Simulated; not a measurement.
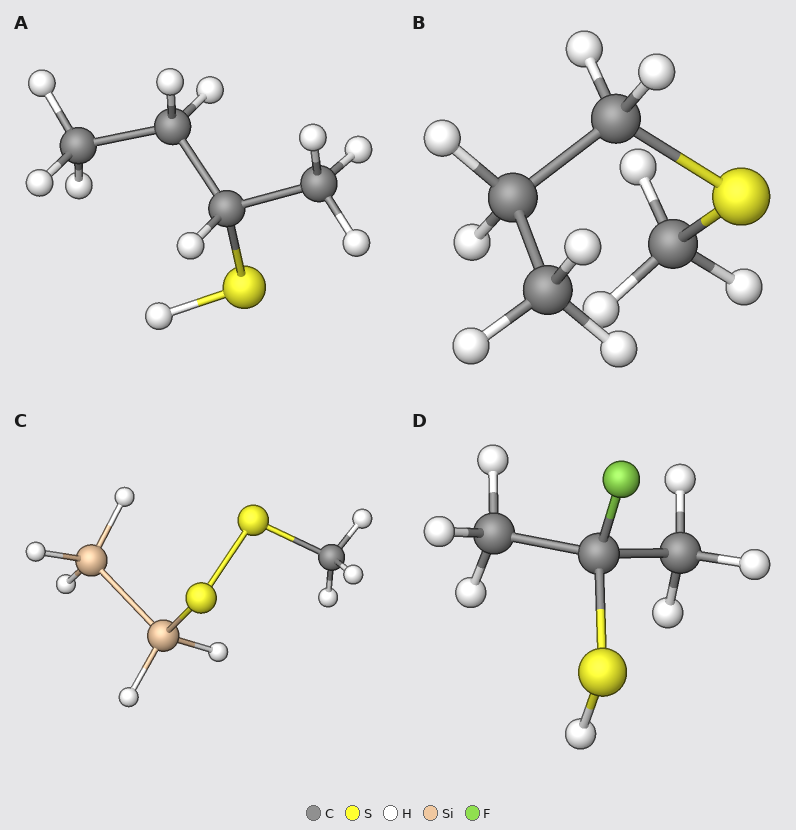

Simulated data, not a measurement (program: the program).

### Match each picture to its SMILES.
(1) CCCSC
(2) CSS[SiH2][SiH3]
(3) CC(C)(F)S
(4) CC[C@H](C)S

A is (4), B is (1), C is (2), D is (3).

Cost: 4 timed runs behind this (inputs of 12 to 15 atoms) took 6.5 to 12 s of wall time each, on 4 threads of various Arm Neoverse and Intel Xeon processors. The hosts were shared, and the program was a development build.
